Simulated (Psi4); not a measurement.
**CH2GaNO (SMILES O=C=[N][GaH2]): a chain of runs**

Aim: a series of 10 runs (PBE-D4/def2-SVP, PBE0-D4/def2-TZVP, PBE-D4/def2-TZVPP, r2SCAN-D4/def2-TZVPP, B3LYP-D4/def2-TZVPP, PBE0-D4/def2-TZVPP, wB97M-V/def2-TZVPP, CCSD(T)/def2-TZVPP, and more) of CH2GaNO. 

Program for the calculation: Psi4 1.11.

## (1) Starting point

The species is CH2GaNO (6 atoms), meant as a singlet with charge 0. SMILES: `O=C=[N][GaH2]`. Geometry: a GFN2-xTB, rattled relaxation, a rough one for these elements and not checked as a minimum. The run starts from this shape.

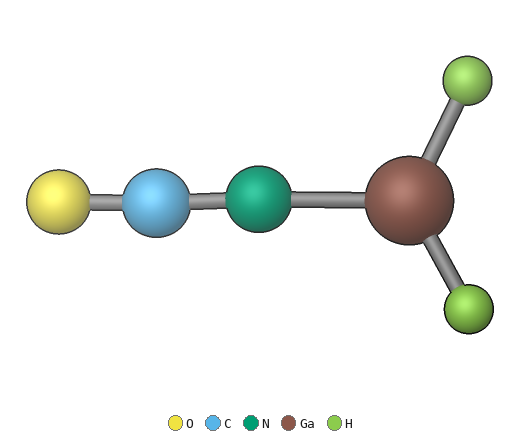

Viewed from a chosen angle; oxygen yellow, carbon blue, nitrogen teal, gallium brown, hydrogen green.

## (2) A geometry optimisation at PBE-D4/def2-SVP (density fitting) (run 1)

Contents of job.inp:

```
memory 3.3 GB

molecule {
  O      0.556326    -2.861231     0.361014
  C      0.320799    -1.726831     0.186919
  N      0.134762    -0.510143     0.068157
  Ga    -0.256964     1.228051    -0.196220
  H     -0.028286     1.841085    -1.562296
  H     -0.677175     2.030984     1.116051
  symmetry c1
}

set {
  basis                   def2-SVP
  scf_type                df
  geom_maxiter            40
  max_force_g_convergence 0.0005
  opt_coordinates         both
}

e_tot, wfn = optimize('pbe-d4', return_wfn=True)
print_variables()
```

Launch:

```bash
$ psi4 job.inp job.out -n 2
```

job.out:

```text
[...]
  Running in c1 symmetry.
[...]
  Nuclear repulsion =  206.486898380452487
[...]
  Multiplicity = 1
[...]
  Nalpha       = 27
  Nbeta        = 27
[...]
    Number of basis functions: 84
[...]
   @DF-RKS iter   1: -2091.34362668301355   -1.31783e+00   3.13740e-02 ADIIS/DIIS
[...]
   @DF-RKS iter   9: -2093.31477966787679   -2.72848e-12   2.13715e-09 DIIS
[...]
    Orbital Energies [Eh]
    ---------------------
    Doubly Occupied:
       1A   -370.930125     2A    -45.349190     3A    -40.207240
       4A    -40.203171     5A    -40.202529     6A    -18.791859
       7A    -14.003828     8A    -10.012276     9A     -5.297768
      10A     -3.632988    11A     -3.622476    12A     -3.619586
      13A     -0.983687    14A     -0.826423    15A     -0.765035
      16A     -0.761323    17A     -0.758569    18A     -0.756316
      19A     -0.754969    20A     -0.498216    21A     -0.426399
      22A     -0.396703    23A     -0.395207    24A     -0.355454
      25A     -0.301853    26A     -0.261750    27A     -0.244333
[...]
  @DF-RKS Final Energy: -2093.31477966787679
   => Energetics <=
    Nuclear Repulsion Energy =            204.7600517121846622
    One-Electron Energy =               -3319.8528044015756677
    Two-Electron Energy =                1117.9219810012587004
    DFT Exchange-Correlation Energy =     -96.1400354382511466
    Empirical Dispersion Energy =          -0.0039725414933176
    VV10 Nonlocal Energy =                  0.0000000000000000
    Total Energy =                      -2093.3147796678767918
[...]
 Multipole Moments:
 ------------------------------------------------------------------------------------
     Multipole            Electronic (a.u.)      Nuclear  (a.u.)        Total (a.u.)
 ------------------------------------------------------------------------------------
 L = 1.  Multiply by 2.5417464519 to convert [e a0] to [Debye]
 Dipole X            :         -0.9447991            0.7478303           -0.1969688
 Dipole Y            :          5.0112043           -4.0106955            1.0005088
 Dipole Z            :         -0.6092320            0.4793054           -0.1299266
 Magnitude           :                                                    1.0279569
[...]
  -Total Gradient:
     Atom            X                  Y                   Z
    ------   -----------------  -----------------  -----------------
       1        0.000398579862     0.000654944991    -0.000154153782
       2       -0.001041497720    -0.000907055782     0.000187387347
       3        0.000669656958     0.000219671870     0.000160509125
       4        0.000273203859     0.000173271978    -0.000732254084
       5       -0.000105028841    -0.000109549813     0.000111443144
       6       -0.000201373973    -0.000014492590     0.000423083911
[...]
    Final optimized geometry and variables:
    Molecular point group: c1
    Full point group: C1
    Geometry (in Angstrom), charge = 0, multiplicity = 1:
    O            0.559786753762    -3.024021195422     0.349030197519
    C            0.353479914627    -1.863959386517     0.226855782539
    N            0.154149372648    -0.675031374227     0.104596972684
    GA          -0.212684655518     1.112252966269    -0.135379205797
    H           -0.008261425286     1.638844525312    -1.595740722706
    H           -0.680998616491     1.860090374548     1.160578531830
  Variable Map:
  ----------------------------------------------------------------------------
  "CURRENT ENERGY"                                 =>   -2093.314779667877
  "CURRENT REFERENCE ENERGY"                       =>   -2093.314779667877
[...]
```

On the terminal:

```text
Interior angle of 179.2 for bend B((0, 1, 3)) can't work in good torsion
Interior angle of   0.6 for bend B([1, 0, 3]) can't work in good torsion
Interior angle of   0.6 for bend B([1, 0, 3]) can't work in good torsion
Optimizer: Optimization complete!
```

It took 43 s on 2 threads of AMD EPYC 7R43 (Zen 3), shared host; peak memory 0.54 GiB.

Step by step:

| step | energy from the first frame kept (eV) | largest force (eV/Å) |
| --- | --- | --- |
| 0 | 0.0000 | 3.1478 |
| 1 | -0.0791 | 0.5611 |
| 2 | -0.0873 | 0.3150 |
| 3 | -0.0927 | 0.2495 |
| 4 | -0.0943 | 0.1982 |
| 5 | -0.0964 | 0.0906 |
| 6 | -0.0968 | 0.0717 |

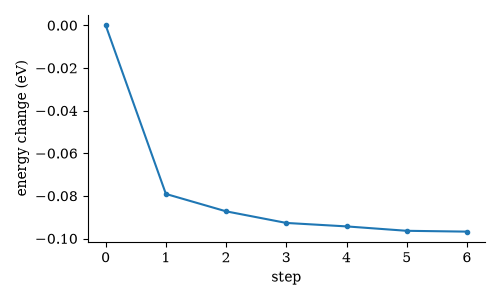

Energy along the run.

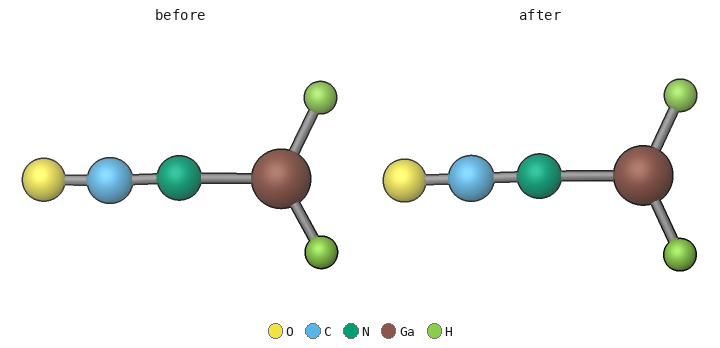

Before and after, at one scale.

After the run. Bond lengths: O1–C2 1.185 Å, C2–N3 1.212 Å, N3–Ga4 1.840 Å, Ga4–H5 1.566 Å, Ga4–H6 1.568 Å. Angles: O1–C2–N3 179.4°, C2–N3–Ga4 177.3°, N3–Ga4–H5 115.0°, N3–Ga4–H6 114.5°, H5–Ga4–H6 130.5°.

## (3) A structure relaxation at PBE0-D4/def2-TZVP (density fitting) (run 2)

Contents of input.in:

```
memory 3300 mb

molecule mol {
  0 1
  O      0.526253    -2.891952     0.304737
  C      0.319946    -1.731890     0.182562
  N      0.120615    -0.542962     0.060303
  Ga    -0.246219     1.244322    -0.179673
  H     -0.041796     1.770914    -1.640034
  H     -0.714533     1.992160     1.116285
  symmetry c1
}

set reference rks
set scf_type df
set geom_maxiter 80
set max_force_g_convergence 0.0002

opt("pbe0-d4/def2-TZVP")
print_variables()
```

Launch:

```bash
$ psi4 -n 2 input.in input.out
```

input.out (excerpt; [...] marks lines left out):

```text
[...]
  Running in c1 symmetry.
[...]
  Nuclear repulsion =  204.760057270010520
[...]
  Multiplicity = 1
[...]
  Nalpha       = 27
  Nbeta        = 27
[...]
    Number of basis functions: 153
[...]
   @DF-RKS iter   1: -2091.73264315702363   -1.63346e+00   2.16289e-02 DIIS/ADIIS
[...]
   @DF-RKS iter   7: -2093.79010184432173   -5.45697e-12   3.87314e-09 DIIS
[...]
  @DF-RKS Final Energy: -2093.79010184432173
   => Energetics <=
    Nuclear Repulsion Energy =            208.3131136399834702
    One-Electron Energy =               -3328.2905284200669485
    Two-Electron Energy =                1098.9515123541027606
    DFT Exchange-Correlation Energy =     -72.7607797511380596
    Empirical Dispersion Energy =          -0.0034196672027329
    VV10 Nonlocal Energy =                  0.0000000000000000
    Total Energy =                      -2093.7901018443217254
[...]
 Multipole Moments:
 ------------------------------------------------------------------------------------
     Multipole            Electronic (a.u.)      Nuclear  (a.u.)        Total (a.u.)
 ------------------------------------------------------------------------------------
 L = 1.  Multiply by 2.5417464519 to convert [e a0] to [Debye]
 Dipole X            :         -0.8602444            0.6458167           -0.2144278
 Dipole Y            :          4.8844632           -3.7894651            1.0949980
 Dipole Z            :         -0.9372011            0.8244986           -0.1127025
 Magnitude           :                                                    1.1214730
[...]
  -Total Gradient:
     Atom            X                  Y                   Z
    ------   -----------------  -----------------  -----------------
       1       -0.000076723915    -0.000025646459    -0.000016382156
       2        0.000173205509    -0.000021598966     0.000027743881
       3       -0.000084931133    -0.000007177767    -0.000010220959
       4       -0.000002131930    -0.000023891109    -0.000013622985
       5        0.000011288431    -0.000024661343     0.000003952115
       6        0.000006709513    -0.000025591801     0.000002783305
[...]
    Final optimized geometry and variables:
    Molecular point group: c1
    Full point group: C1
    Geometry (in Angstrom), charge = 0, multiplicity = 1:
    O            0.455017429176    -2.844279852031     0.749811156640
[...]
```

Standard output:

```text
Interior angle of 179.6 for bend B((0, 1, 3)) can't work in good torsion
Interior angle of   0.3 for bend B([1, 0, 3]) can't work in good torsion
Interior angle of   0.3 for bend B([1, 0, 3]) can't work in good torsion
Optimizer: Optimization complete!
```

It took 12 min on 2 threads of AMD EPYC 7R43 (Zen 3), shared host; peak memory 0.93 GiB.

Step by step:

| step | energy from the first frame kept (eV) | largest force (eV/Å) |
| --- | --- | --- |
| 0 | 0.0000 | 1.7407 |
| 4 | 0.0301 | 1.3303 |
| 8 | -0.0114 | 0.5868 |
| 12 | -0.0298 | 0.2494 |
| 16 | -0.0366 | 0.0844 |
| 20 | -0.0366 | 0.2592 |
| 24 | -0.0394 | 0.1661 |
| 28 | -0.0413 | 0.1840 |
| 32 | -0.0428 | 0.1432 |
| 36 | -0.0443 | 0.1156 |
| 40 | -0.0445 | 0.0908 |
| 44 | -0.0446 | 0.0639 |
| 48 | -0.0447 | 0.0526 |
| 52 | -0.0447 | 0.0376 |
| 56 | -0.0448 | 0.0250 |
| 60 | -0.0448 | 0.0224 |
| 64 | -0.0448 | 0.0183 |
| 68 | -0.0448 | 0.0146 |
| 72 | -0.0448 | 0.0123 |
| 76 | -0.0448 | 0.0105 |
| 79 | -0.0448 | 0.0091 |

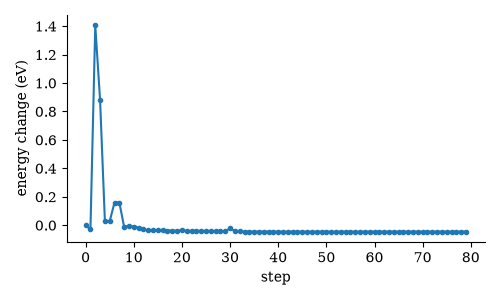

Energy along the run.

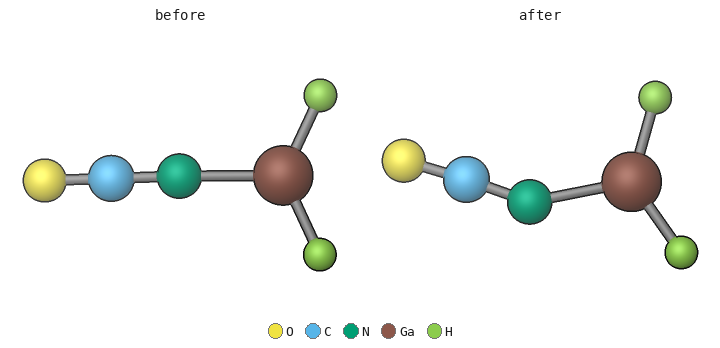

Before and after, at one scale.

After the run. Bond lengths: O1–C2 1.167 Å, C2–N3 1.199 Å, N3–Ga4 1.840 Å, Ga4–H5 1.553 Å, Ga4–H6 1.557 Å. Angles: O1–C2–N3 177.0°, C2–N3–Ga4 149.2°, N3–Ga4–H5 114.3°, N3–Ga4–H6 116.0°, H5–Ga4–H6 129.7°.

Runs 3 to 9 aren't shown in full; the table further down has their settings and results.

## (4) The energy at MP2/def2-QZVPP (density fitting, density fitting for correlation) (run 10)

Contents of job.dat:

```
memory 3300 mb

molecule {
  0 1
  O      0.79648744    -5.12533598     1.33323391
  C      0.56033592    -3.12372484     0.43637178
  N      0.34878297    -1.11412583    -0.58757443
  Ga    -0.43617147     2.26670192    -0.39327279
  H     -0.17278333     3.71622390    -2.93070066
  H     -1.25749179     3.24748679     2.25561301
  units au
  symmetry c1
}

set globals {
  basis def2-QZVPP
  scf_type df
  num_frozen_docc 12
}

e_tot, wfn = energy("mp2", return_wfn=True)
```

Launch:

```bash
$ psi4 -n 2 job.dat job.out
```

job.out:

```text
[...]
  Running in c1 symmetry.
[...]
  Nuclear repulsion =  208.313120350814302
[...]
  Multiplicity = 1
[...]
  Nalpha       = 27
  Nbeta        = 27
[...]
    Number of basis functions: 320
[...]
   @DF-RHF iter   1: -2089.92217903345727   -3.02048e+00   1.07588e-02 ADIIS/DIIS
[...]
   @DF-RHF iter  13: -2091.74436642399132   -6.41194e-11   5.02479e-09 DIIS
[...]
    Orbital Energies [Eh]
    ---------------------
    Doubly Occupied:
       1A   -378.841930     2A    -48.192673     3A    -42.522201
       4A    -42.518801     5A    -42.518295     6A    -20.592099
       7A    -15.563767     8A    -11.384009     9A     -6.422330
      10A     -4.518814    11A     -4.512949    12A     -4.511623
      13A     -1.449662    14A     -1.253523    15A     -1.229872
      16A     -1.228517    17A     -1.226152    18A     -1.223242
      19A     -1.204762    20A     -0.748759    21A     -0.699117
      22A     -0.634008    23A     -0.633245    24A     -0.546804
      25A     -0.476309    26A     -0.438878    27A     -0.422601
[...]
  @DF-RHF Final Energy: -2091.74436642399132
   => Energetics <=
    Nuclear Repulsion Energy =            208.3131203508143017
    One-Electron Energy =               -3329.0851024280123056
    Two-Electron Energy =                1029.0276156532067944
    Total Energy =                      -2091.7443664239913232
[...]
 Multipole Moments:
 ------------------------------------------------------------------------------------
     Multipole            Electronic (a.u.)      Nuclear  (a.u.)        Total (a.u.)
 ------------------------------------------------------------------------------------
 L = 1.  Multiply by 2.5417464519 to convert [e a0] to [Debye]
 Dipole X            :         -0.8878066            0.6458160           -0.2419906
 Dipole Y            :          5.0367946           -3.7894649            1.2473297
 Dipole Z            :         -0.9624233            0.8244970           -0.1379263
 Magnitude           :                                                    1.2780511
[...]
```

Wall time 19 s (2 threads of AMD EPYC 7R43 (Zen 3), shared host); peak memory 1 GiB.

## (5) Overview of the runs

| run | level | geom maxiter | max force g convergence | energy (Eh) | dipole moment (D) | HOMO energy (eV) | LUMO energy (eV) | wall time |
| --- | --- | --- | --- | --- | --- | --- | --- | --- |
| 1 | PBE-D4/def2-SVP (density fitting) | 40 | 0.0005 | -2093.314780 | 2.61 | -6.65 | -2.68 | 43 s |
| 2 | PBE0-D4/def2-TZVP (density fitting) | 80 | 0.0002 | -2093.790102 | 2.85 | -8.26 | -1.92 | 12 min |
| 3 | PBE0-D4/def2-TZVP (density fitting) | – | – | -2093.790102 | 2.85 | – | – | 4 min |
| 4 | PBE-D4/def2-TZVPP (density fitting) | – | – | -2093.757059 | 2.60 | -6.93 | -2.72 | 14 s |
| 5 | r2SCAN-D4/def2-TZVPP (density fitting) | – | – | -2094.135873 | 2.70 | -7.22 | -2.43 | 36 s |
| 6 | B3LYP-D4/def2-TZVPP (density fitting) | – | – | -2094.290957 | 2.83 | -8.04 | -2.22 | 22 s |
| 7 | PBE0-D4/def2-TZVPP (density fitting) | – | – | -2093.790518 | 2.84 | -8.26 | -1.93 | 23 s |
| 8 | wB97M-V/def2-TZVPP (density fitting) | – | – | -2094.075800 | 2.88 | -10.53 | -0.25 | 69 s |
| 9 | CCSD(T)/def2-TZVPP (density fitting, density fitting for correlation) | – | – | -2092.524837 | – | -11.49 | 0.85 | 7 min |
| 10 | MP2/def2-QZVPP (density fitting, density fitting for correlation) | – | – | -2092.824466 | – | -11.50 | 0.63 | 19 s |

## (6) Results

| quantity | value |
| --- | --- |
| run 10, MP2/def2-QZVPP: total energy | -2092.82447 Eh |
| run 10, MP2/def2-QZVPP: HOMO energy (Hartree–Fock orbitals) | -11.50 eV |
| run 10, MP2/def2-QZVPP: LUMO energy (Hartree–Fock orbitals) | 0.63 eV |
| run 10, MP2/def2-QZVPP: HOMO–LUMO gap (Hartree–Fock orbitals) | 12.13 eV |
| run 10, MP2/def2-QZVPP: correlation energy (12 core orbitals frozen) | -1080.1 mEh |

What this shows: Over runs 3, 4, 5, 6, 7, 8 the dipole moment (its size) runs from 2.60 D (PBE-D4/def2-TZVPP) to 2.88 D (wB97M-V/def2-TZVPP). Over runs 4, 5, 6, 7, 8 the HOMO–LUMO gap runs from 4.21 eV (PBE-D4/def2-TZVPP) to 10.28 eV (wB97M-V/def2-TZVPP). Totals of different functionals can't be ranked against each other. All runs together took 27 min, the longest 12 min.
